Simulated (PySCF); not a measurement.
# BGeH9Si2: core binding energies at several levels of theory, part 2 of 3

PySCF 2.14.0. Atoms count from 0. Earlier steps stand in the parts before.

## 5. Core-electron binding energies: PBE0, X2C

What the job is given:

```
{"job": {"kind": "xps", "xc": "PBE0"}, "charge": 0, "multiplicity": 1}
B      0.250740     2.012894     0.905436
Si     0.391082     0.571010    -0.465061
Si    -1.361171    -0.962350    -0.134695
Ge     2.379846    -0.692411    -0.042172
H      0.160631     3.184606     0.627573
H      0.256692     1.698844     2.073315
H      0.393986     1.019440    -1.894776
H     -1.247802    -2.088959    -1.111816
H     -2.697800    -0.313349    -0.305830
H     -1.268802    -1.512639     1.252942
H      2.318176    -1.272939     1.383613
H      2.485115    -1.855388    -1.047554
H      3.644477     0.179639    -0.165328
```

Level: delta-SCF UKS PBE0, pcX-2 on the ionised atom, pcseg-1 elsewhere, spin-free X2C.

What it wrote:

```text
ground state, core basis on atom 0 (B), 153 functions
  cycle   1  E = -2703.72356606  |g| = 1.43e-01
  cycle   2  E = -2703.72760841  |g| = 8.92e-02
  cycle   3  E = -2703.73029322  |g| = 3.03e-02
  cycle   4  E = -2703.73066883  |g| = 4.40e-03
  cycle   5  E = -2703.73067563  |g| = 8.86e-04
  cycle   6  E = -2703.73067539  |g| = 2.60e-04
  E(ground) = -2703.73369314 Eh
hole in B 1s of atom 0
  cycle   1  E = -2696.10538644  |g| = 1.15e+00
  cycle   2  E = -2694.65149871  |g| = 1.74e+00
  cycle   3  E = -2696.39175150  |g| = 4.18e-01
  cycle   4  E = -2696.46263666  |g| = 3.31e-01
  cycle   5  E = -2696.54979739  |g| = 3.58e-02
  cycle   6  E = -2696.55160223  |g| = 2.72e-02
  cycle   7  E = -2696.55270662  |g| = 2.01e-02
  cycle   8  E = -2696.55383089  |g| = 1.81e-02
  cycle   9  E = -2696.55447092  |g| = 1.53e-02
  cycle  10  E = -2696.55461810  |g| = 4.54e-03
  cycle  11  E = -2696.55464426  |g| = 9.12e-04
  cycle  12  E = -2696.55464581  |g| = 3.65e-04
  E(ion) = -2696.55768992 Eh   <S^2> = 1.1499   hole on atom = 1.000   binding energy = 195.269 eV
ground state, core basis on atom 1 (Si), 164 functions
  cycle   1  E = -2703.80139128  |g| = 2.06e-01
  cycle   2  E = -2703.80142654  |g| = 1.80e-02
  cycle   3  E = -2703.80142908  |g| = 1.22e-02
  cycle   4  E = -2703.80145901  |g| = 1.67e-03
  cycle   5  E = -2703.80145986  |g| = 1.06e-04
  E(ground) = -2703.80444468 Eh
hole in Si 1s of atom 1
  cycle   1  E = -2634.95146517  |g| = 4.39e+00
  cycle   2  E = -2635.25389621  |g| = 1.96e+00
  cycle   3  E = -2635.81152161  |g| = 6.09e-01
  cycle   4  E = -2636.02773807  |g| = 2.06e-01
  cycle   5  E = -2636.05855692  |g| = 1.19e-02
  cycle   6  E = -2636.05862083  |g| = 4.51e-03
  cycle   7  E = -2636.05863565  |g| = 1.05e-03
  cycle   8  E = -2636.05863721  |g| = 2.75e-04
  E(ion) = -2636.06163680 Eh   <S^2> = 0.7520   hole on atom = 1.000   binding energy = 1843.376 eV
hole in Si 2p of atom 1
  cycle   1  E = -2699.56149088  |g| = 1.23e+00
  cycle   2  E = -2699.50750882  |g| = 1.01e+00
  cycle   3  E = -2699.89240510  |g| = 1.66e-01
  cycle   4  E = -2699.91284355  |g| = 5.04e-02
  cycle   5  E = -2699.91473762  |g| = 3.63e-03
  cycle   6  E = -2699.91474515  |g| = 1.61e-03
  cycle   7  E = -2699.91474684  |g| = 4.10e-04
  E(ion) = -2699.91774606 Eh   <S^2> = 0.7527   hole on atom = 1.002   binding energy = 105.762 eV
  2p3/2 = 105.586 eV   2p1/2 = 106.203 eV
ground state, core basis on atom 2 (Si), 164 functions
  cycle   1  E = -2703.80187525  |g| = 2.07e-01
  cycle   2  E = -2703.80192696  |g| = 2.03e-02
  cycle   3  E = -2703.80193648  |g| = 1.26e-02
  cycle   4  E = -2703.80196188  |g| = 1.82e-03
  cycle   5  E = -2703.80196289  |g| = 1.65e-04
  E(ground) = -2703.80496380 Eh
hole in Si 1s of atom 2
  cycle   1  E = -2634.94236188  |g| = 4.38e+00
  cycle   2  E = -2635.33982457  |g| = 1.89e+00
  cycle   3  E = -2635.85763747  |g| = 5.28e-01
  cycle   4  E = -2636.01092339  |g| = 1.85e-01
  cycle   5  E = -2636.03655970  |g| = 2.53e-02
  cycle   6  E = -2636.03697547  |g| = 7.63e-03
  cycle   7  E = -2636.03701917  |g| = 1.59e-03
  cycle   8  E = -2636.03702296  |g| = 3.73e-04
  E(ion) = -2636.04002974 Eh   <S^2> = 0.7520   hole on atom = 1.000   binding energy = 1843.978 eV
hole in Si 2p of atom 2
  cycle   1  E = -2699.55202652  |g| = 1.22e+00
  cycle   2  E = -2699.56756820  |g| = 9.37e-01
  cycle   3  E = -2699.87741538  |g| = 1.49e-01
  cycle   4  E = -2699.89334616  |g| = 5.30e-02
  cycle   5  E = -2699.89548152  |g| = 9.23e-03
  cycle   6  E = -2699.89554097  |g| = 1.47e-03
  cycle   7  E = -2699.89554193  |g| = 7.92e-04
  cycle   8  E = -2699.89554288  |g| = 2.05e-04
  E(ion) = -2699.89858994 Eh   <S^2> = 0.7537   hole on atom = 1.002   binding energy = 106.298 eV
  2p3/2 = 106.083 eV   2p1/2 = 106.698 eV
```

It took 43 s on 1 thread of Arm Neoverse V1, shared host; peak memory 0.73 GiB.

Binding energies by hole, beside the orbital energy of the ground state; the difference holds orbital relaxation and, for a density functional, its self-interaction error:

| hole | stands for | environment | ΔSCF (eV; 2p as the shell's mean) | −ε (eV) | ⟨S²⟩ |
| --- | --- | --- | --- | --- | --- |
| B1s on B0 | B0 | boron bonded to Si, 2 H | 195.27 (doubtful) | 185.4 | 1.150 |
| Si1s on Si1 | Si1 | silicon bonded to B, Ge, Si, H | 1843.38 | 1806.5 | 0.752 |
| Si2p on Si1 | Si1 | silicon bonded to B, Ge, Si, H | 105.79 | 99.4 | 0.753 |
| Si1s on Si2 | Si2 | silicon bonded to Si, 3 H | 1843.98 | 1806.7 | 0.752 |
| Si2p on Si2 | Si2 | silicon bonded to Si, 3 H | 106.29 | 99.6 | 0.754 |

Doubtful: the ion did not converge, its hole moved, or its ⟨S²⟩ is well above 0.75.

With the spin-orbit splitting: Si1 2p3/2 105.59, 2p1/2 106.20 eV; Si2 2p3/2 106.08, 2p1/2 106.70 eV. The table gives each 2p level as the mean over the whole 2p shell (two parts 2p3/2, one part 2p1/2), which differs a little from the single hole in the log.

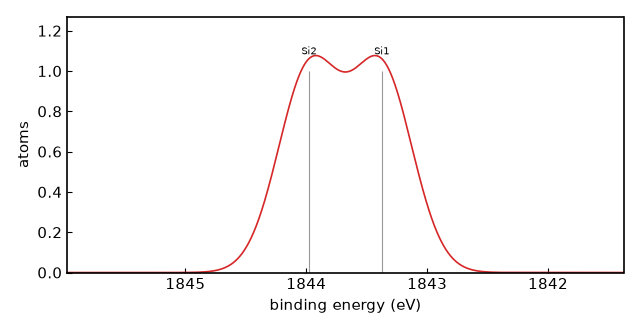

The Si1s photoelectron lines, weighted by the number of atoms. Lines are broadened to a width of 0.60 eV (Gaussian).

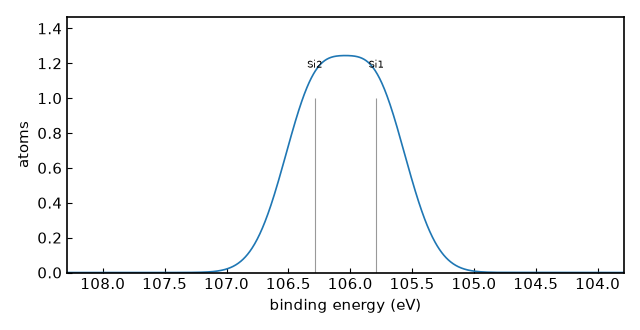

The Si2p photoelectron lines, weighted by the number of atoms. Lines are broadened to a width of 0.60 eV (Gaussian).

## 6. Core holes by ΔSCF: PBE, X2C

The job, as its differences from that of step 5:

```diff
@@ -1,2 +1,2 @@
-{"job": {"kind": "xps", "xc": "PBE0"}, "charge": 0, "multiplicity": 1}
+{"job": {"kind": "xps", "xc": "PBE"}, "charge": 0, "multiplicity": 1}
 B      0.250740     2.012894     0.905436
```

Level: delta-SCF UKS PBE, pcX-2 on the ionised atom, pcseg-1 elsewhere, spin-free X2C.

What it wrote:

```text
ground state, core basis on atom 0 (B), 153 functions
  cycle   1  E = -2703.59883387  |g| = 2.20e-01
  cycle   2  E = -2703.59614645  |g| = 2.20e-01
  cycle   3  E = -2703.61308639  |g| = 7.72e-02
  cycle   4  E = -2703.61581606  |g| = 1.06e-02
  cycle   5  E = -2703.61587076  |g| = 2.33e-03
  cycle   6  E = -2703.61587118  |g| = 7.69e-04
  cycle   7  E = -2703.61587421  |g| = 2.14e-04
  E(ground) = -2703.62001231 Eh
hole in B 1s of atom 0
  cycle   1  E = -2696.00293626  |g| = 1.16e+00
  cycle   2  E = -2693.78154690  |g| = 2.08e+00
  cycle   3  E = -2696.26951084  |g| = 4.35e-01
  cycle   4  E = -2696.00200609  |g| = 7.07e-01
  cycle   5  E = -2696.44778992  |g| = 1.12e-01
  cycle   6  E = -2696.45386778  |g| = 9.11e-02
  cycle   7  E = -2696.45760356  |g| = 6.03e-02
  cycle   8  E = -2696.45992564  |g| = 3.48e-02
  cycle   9  E = -2696.46078934  |g| = 1.54e-02
  cycle  10  E = -2696.46098396  |g| = 5.53e-03
  cycle  11  E = -2696.46101014  |g| = 7.43e-04
  cycle  12  E = -2696.46101176  |g| = 2.52e-04
  E(ion) = -2696.46519216 Eh   <S^2> = 1.0591   hole on atom = 1.000   binding energy = 194.693 eV
ground state, core basis on atom 1 (Si), 164 functions
  cycle   1  E = -2703.68661798  |g| = 2.65e-01
  cycle   2  E = -2703.68663318  |g| = 3.19e-02
  cycle   3  E = -2703.68657072  |g| = 2.74e-02
  cycle   4  E = -2703.68672140  |g| = 6.06e-03
  cycle   5  E = -2703.68673550  |g| = 2.79e-04
  E(ground) = -2703.69085073 Eh
hole in Si 1s of atom 1
  cycle   1  E = -2634.86790686  |g| = 4.42e+00
  cycle   2  E = -2634.47548509  |g| = 2.46e+00
  cycle   3  E = -2635.13570548  |g| = 1.03e+00
  cycle   4  E = -2635.83792410  |g| = 4.43e-01
  cycle   5  E = -2635.98239313  |g| = 4.79e-02
  cycle   6  E = -2635.98300551  |g| = 2.62e-02
  cycle   7  E = -2635.98353517  |g| = 6.45e-03
  cycle   8  E = -2635.98356813  |g| = 1.69e-03
  cycle   9  E = -2635.98357297  |g| = 4.06e-04
  E(ion) = -2635.98770242 Eh   <S^2> = 0.7515   hole on atom = 1.000   binding energy = 1842.297 eV
hole in Si 2p of atom 1
  cycle   1  E = -2699.45456132  |g| = 1.24e+00
  cycle   2  E = -2698.95054878  |g| = 1.40e+00
  cycle   3  E = -2699.72861349  |g| = 3.09e-01
  cycle   4  E = -2699.80076734  |g| = 1.11e-01
  cycle   5  E = -2699.81025797  |g| = 1.05e-02
  cycle   6  E = -2699.81032959  |g| = 3.89e-03
  cycle   7  E = -2699.81033894  |g| = 1.28e-03
  cycle   8  E = -2699.81034043  |g| = 2.76e-04
  E(ion) = -2699.81446962 Eh   <S^2> = 0.7517   hole on atom = 1.002   binding energy = 105.482 eV
  2p3/2 = 105.310 eV   2p1/2 = 105.935 eV
ground state, core basis on atom 2 (Si), 164 functions
  cycle   1  E = -2703.68741245  |g| = 2.66e-01
  cycle   2  E = -2703.68742389  |g| = 3.63e-02
  cycle   3  E = -2703.68732524  |g| = 3.18e-02
  cycle   4  E = -2703.68753926  |g| = 8.47e-03
  cycle   5  E = -2703.68757356  |g| = 1.13e-03
  cycle   6  E = -2703.68757416  |g| = 2.77e-04
  E(ground) = -2703.69169603 Eh
hole in Si 1s of atom 2
  cycle   1  E = -2634.85915784  |g| = 4.42e+00
  cycle   2  E = -2634.13890380  |g| = 2.54e+00
  cycle   3  E = -2634.11536091  |g| = 1.36e+00
  cycle   4  E = -2635.55412760  |g| = 6.63e-01
  cycle   5  E = -2635.91331902  |g| = 2.50e-01
  cycle   6  E = -2635.95156653  |g| = 1.16e-01
  cycle   7  E = -2635.96254874  |g| = 2.93e-02
  cycle   8  E = -2635.96319746  |g| = 5.58e-03
  cycle   9  E = -2635.96321722  |g| = 1.63e-03
  cycle  10  E = -2635.96321822  |g| = 3.00e-04
  E(ion) = -2635.96734864 Eh   <S^2> = 0.7515   hole on atom = 1.000   binding energy = 1842.873 eV
hole in Si 2p of atom 2
  cycle   1  E = -2699.44477674  |g| = 1.23e+00
  cycle   2  E = -2698.88236673  |g| = 1.39e+00
  cycle   3  E = -2699.68240782  |g| = 3.43e-01
  cycle   4  E = -2699.77523957  |g| = 1.43e-01
  cycle   5  E = -2699.79042493  |g| = 4.33e-02
  cycle   6  E = -2699.79188204  |g| = 1.00e-02
  cycle   7  E = -2699.79196322  |g| = 3.53e-03
  cycle   8  E = -2699.79197262  |g| = 6.17e-04
  cycle   9  E = -2699.79197394  |g| = 2.06e-04
  E(ion) = -2699.79615359 Eh   <S^2> = 0.7522   hole on atom = 1.002   binding energy = 106.003 eV
  2p3/2 = 105.781 eV   2p1/2 = 106.404 eV
```

Run time: 20 s. Hardware: 1 thread of Arm Neoverse V1, shared host; peak memory 0.61 GiB.

Binding energies by hole, beside the orbital energy of the ground state; the difference holds orbital relaxation and, for a density functional, its self-interaction error:

| hole | stands for | environment | ΔSCF (eV; 2p as the shell's mean) | −ε (eV) | ⟨S²⟩ |
| --- | --- | --- | --- | --- | --- |
| B1s on B0 | B0 | boron bonded to Si, 2 H | 194.69 (doubtful) | 177.8 | 1.059 |
| Si1s on Si1 | Si1 | silicon bonded to B, Ge, Si, H | 1842.30 | 1783.3 | 0.752 |
| Si2p on Si1 | Si1 | silicon bonded to B, Ge, Si, H | 105.52 | 93.9 | 0.752 |
| Si1s on Si2 | Si2 | silicon bonded to Si, 3 H | 1842.87 | 1783.6 | 0.752 |
| Si2p on Si2 | Si2 | silicon bonded to Si, 3 H | 105.99 | 94.2 | 0.752 |

Doubtful: the ion did not converge, its hole moved, or its ⟨S²⟩ is well above 0.75.

With the spin-orbit splitting: Si1 2p3/2 105.31, 2p1/2 105.93 eV; Si2 2p3/2 105.78, 2p1/2 106.40 eV. The table gives each 2p level as the mean over the whole 2p shell (two parts 2p3/2, one part 2p1/2), which differs a little from the single hole in the log.

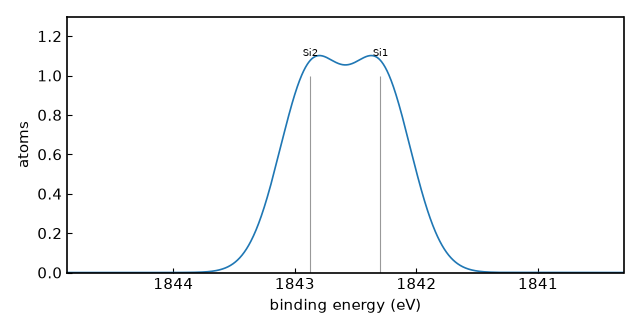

The Si1s photoelectron lines, weighted by the number of atoms. Lines are broadened to a width of 0.60 eV (Gaussian).

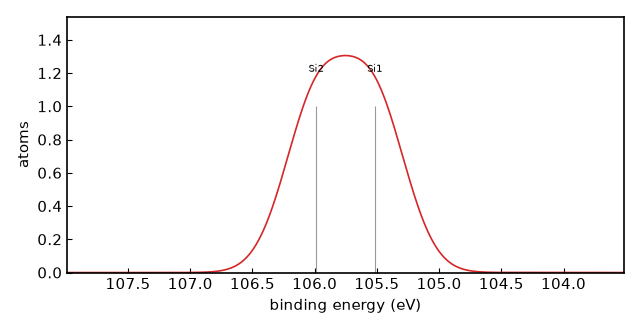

The Si2p photoelectron lines, weighted by the number of atoms. Lines are broadened to a width of 0.60 eV (Gaussian).

## 7. Core holes by ΔSCF: HF, X2C

The job, as its differences from that of step 6:

```diff
@@ -1,2 +1,2 @@
-{"job": {"kind": "xps", "xc": "PBE"}, "charge": 0, "multiplicity": 1}
+{"job": {"kind": "xps", "xc": "HF"}, "charge": 0, "multiplicity": 1}
 B      0.250740     2.012894     0.905436
```

With the program's defaults for keys left out, this is: delta-SCF UKS HF, pcX-2 on the ionised atom, pcseg-1 elsewhere, spin-free X2C.

What it wrote:

```text
ground state, core basis on atom 0 (B), 153 functions
  cycle   1  E = -2701.07844706  |g| = 3.15e-01
  cycle   2  E = -2701.13309537  |g| = 9.16e-02
  cycle   3  E = -2701.13851897  |g| = 2.70e-02
  cycle   4  E = -2701.13905590  |g| = 5.79e-03
  cycle   5  E = -2701.13909618  |g| = 2.00e-03
  cycle   6  E = -2701.13910190  |g| = 4.44e-04
  E(ground) = -2701.13910190 Eh
hole in B 1s of atom 0
  cycle   1  E = -2693.51245955  |g| = 1.13e+00
  cycle   2  E = -2693.52386700  |g| = 8.23e-01
  cycle   3  E = -2693.89185700  |g| = 2.36e-01
  cycle   4  E = -2693.92847212  |g| = 3.76e-02
  cycle   5  E = -2693.93126453  |g| = 1.97e-02
  cycle   6  E = -2693.93231299  |g| = 8.81e-03
  cycle   7  E = -2693.93262731  |g| = 3.57e-03
  cycle   8  E = -2693.93268202  |g| = 2.56e-03
  cycle   9  E = -2693.93271686  |g| = 2.35e-03
  cycle  10  E = -2693.93275215  |g| = 2.19e-03
[... 30 cycles left out ...]
  cycle  41  E = -2693.93314074  |g| = 5.22e-03
  cycle  42  E = -2693.93322073  |g| = 5.02e-03
  cycle  43  E = -2693.93305920  |g| = 5.10e-03
  cycle  44  E = -2693.93301658  |g| = 5.03e-03
  cycle  45  E = -2693.93279140  |g| = 5.52e-03
  cycle  46  E = -2693.93322629  |g| = 5.74e-03
  cycle  47  E = -2693.93288506  |g| = 6.69e-03
  cycle  48  E = -2693.93265893  |g| = 8.01e-03
  cycle  49  E = -2693.93301626  |g| = 6.91e-03
  cycle  50  E = -2693.93326599  |g| = 7.59e-03
hole again with damping 0.5
  cycle   1  E = -2693.51245955  |g| = 1.13e+00
  cycle   2  E = -2693.52386700  |g| = 8.23e-01
  cycle   3  E = -2693.91559165  |g| = 1.42e-01
  cycle   4  E = -2693.92742637  |g| = 5.39e-02
  cycle   5  E = -2693.92954093  |g| = 3.48e-02
  cycle   6  E = -2693.93146536  |g| = 1.80e-02
  cycle   7  E = -2693.93232567  |g| = 8.62e-03
  cycle   8  E = -2693.93258537  |g| = 3.95e-03
  cycle   9  E = -2693.93265883  |g| = 2.54e-03
  cycle  10  E = -2693.93270215  |g| = 2.21e-03
[... 60 cycles left out ...]
  cycle  71  E = -2693.93282843  |g| = 5.59e-03
  cycle  72  E = -2693.93278706  |g| = 6.25e-03
  cycle  73  E = -2693.93296045  |g| = 5.55e-03
  cycle  74  E = -2693.93304182  |g| = 5.64e-03
  cycle  75  E = -2693.93311721  |g| = 5.97e-03
  cycle  76  E = -2693.93300528  |g| = 5.88e-03
  cycle  77  E = -2693.93303034  |g| = 6.09e-03
  cycle  78  E = -2693.93293983  |g| = 6.84e-03
  cycle  79  E = -2693.93293397  |g| = 6.61e-03
  cycle  80  E = -2693.93297490  |g| = 6.10e-03
hole again, all orbitals by overlap
  cycle   1  E = -2693.51245955  |g| = 1.13e+00
  cycle   2  E = -2693.52386700  |g| = 8.23e-01
  cycle   3  E = -2693.91559165  |g| = 1.42e-01
  cycle   4  E = -2693.92742637  |g| = 5.39e-02
  cycle   5  E = -2693.92954093  |g| = 3.48e-02
  cycle   6  E = -2693.93146536  |g| = 1.80e-02
  cycle   7  E = -2693.93232567  |g| = 8.62e-03
  cycle   8  E = -2693.93258537  |g| = 3.95e-03
  cycle   9  E = -2693.93265883  |g| = 2.54e-03
  cycle  10  E = -2693.93270215  |g| = 2.21e-03
[... 60 cycles left out ...]
  cycle  71  E = -2693.93282843  |g| = 5.59e-03
  cycle  72  E = -2693.93278706  |g| = 6.25e-03
  cycle  73  E = -2693.93296045  |g| = 5.55e-03
  cycle  74  E = -2693.93304182  |g| = 5.64e-03
  cycle  75  E = -2693.93311721  |g| = 5.97e-03
  cycle  76  E = -2693.93300528  |g| = 5.88e-03
  cycle  77  E = -2693.93303034  |g| = 6.09e-03
  cycle  78  E = -2693.93293983  |g| = 6.84e-03
  cycle  79  E = -2693.93293397  |g| = 6.61e-03
  cycle  80  E = -2693.93297490  |g| = 6.10e-03
  E(ion) = -2693.93297490 Eh   <S^2> = 0.8813   hole on atom = 1.000   binding energy = 196.089 eV
ground state, core basis on atom 1 (Si), 164 functions
  cycle   1  E = -2701.21227134  |g| = 7.11e-02
  cycle   2  E = -2701.21240133  |g| = 4.96e-03
  cycle   3  E = -2701.21240611  |g| = 8.88e-04
  cycle   4  E = -2701.21240665  |g| = 3.48e-04
  E(ground) = -2701.21240665 Eh
hole in Si 1s of atom 1
  cycle   1  E = -2632.28408777  |g| = 4.32e+00
  cycle   2  E = -2633.23220931  |g| = 1.05e+00
  cycle   3  E = -2633.36238967  |g| = 1.01e-01
  cycle   4  E = -2633.36620384  |g| = 1.93e-02
  cycle   5  E = -2633.36644020  |g| = 4.61e-03
  cycle   6  E = -2633.36647992  |g| = 2.16e-03
  cycle   7  E = -2633.36649373  |g| = 1.10e-03
  cycle   8  E = -2633.36649821  |g| = 4.70e-04
  E(ion) = -2633.36649821 Eh   <S^2> = 0.7552   hole on atom = 1.000   binding energy = 1846.181 eV
hole in Si 2p of atom 1
  cycle   1  E = -2696.99313916  |g| = 1.21e+00
  cycle   2  E = -2697.29200798  |g| = 4.37e-01
  cycle   3  E = -2697.33878091  |g| = 2.89e-02
  cycle   4  E = -2697.33947138  |g| = 1.07e-02
  cycle   5  E = -2697.33961804  |g| = 5.16e-03
  cycle   6  E = -2697.33968485  |g| = 2.41e-03
  cycle   7  E = -2697.33970375  |g| = 9.61e-04
  cycle   8  E = -2697.33970674  |g| = 3.74e-04
  E(ion) = -2697.33970674 Eh   <S^2> = 0.7607   hole on atom = 1.002   binding energy = 105.382 eV
  2p3/2 = 105.194 eV   2p1/2 = 105.788 eV
ground state, core basis on atom 2 (Si), 164 functions
  cycle   1  E = -2701.21229932  |g| = 7.15e-02
  cycle   2  E = -2701.21244411  |g| = 5.68e-03
  cycle   3  E = -2701.21245120  |g| = 1.21e-03
  cycle   4  E = -2701.21245200  |g| = 4.47e-04
  E(ground) = -2701.21245200 Eh
hole in Si 1s of atom 2
  cycle   1  E = -2632.27071301  |g| = 4.32e+00
  cycle   2  E = -2633.22927132  |g| = 1.02e+00
  cycle   3  E = -2633.33519942  |g| = 8.20e-02
  cycle   4  E = -2633.33726927  |g| = 1.43e-02
  cycle   5  E = -2633.33742725  |g| = 4.71e-03
  cycle   6  E = -2633.33747145  |g| = 2.34e-03
  cycle   7  E = -2633.33748755  |g| = 1.13e-03
  cycle   8  E = -2633.33749211  |g| = 4.61e-04
  E(ion) = -2633.33749211 Eh   <S^2> = 0.7552   hole on atom = 1.000   binding energy = 1846.972 eV
hole in Si 2p of atom 2
  cycle   1  E = -2696.98179840  |g| = 1.20e+00
  cycle   2  E = -2697.28210110  |g| = 4.05e-01
  cycle   3  E = -2697.31454979  |g| = 2.80e-02
  cycle   4  E = -2697.31523621  |g| = 1.07e-02
  cycle   5  E = -2697.31540281  |g| = 5.42e-03
  cycle   6  E = -2697.31548027  |g| = 2.44e-03
  cycle   7  E = -2697.31550002  |g| = 9.98e-04
  cycle   8  E = -2697.31550328  |g| = 3.77e-04
  E(ion) = -2697.31550328 Eh   <S^2> = 0.7635   hole on atom = 1.002   binding energy = 106.041 eV
  2p3/2 = 105.841 eV   2p1/2 = 106.435 eV
```

Wall time 99 s (1 thread of Arm Neoverse V1, shared host); peak memory 0.66 GiB.

**What went wrong.** The run did not converge. Numbers from the part that failed are no properties of the molecule.

(Part 2 of 3 ends here.)
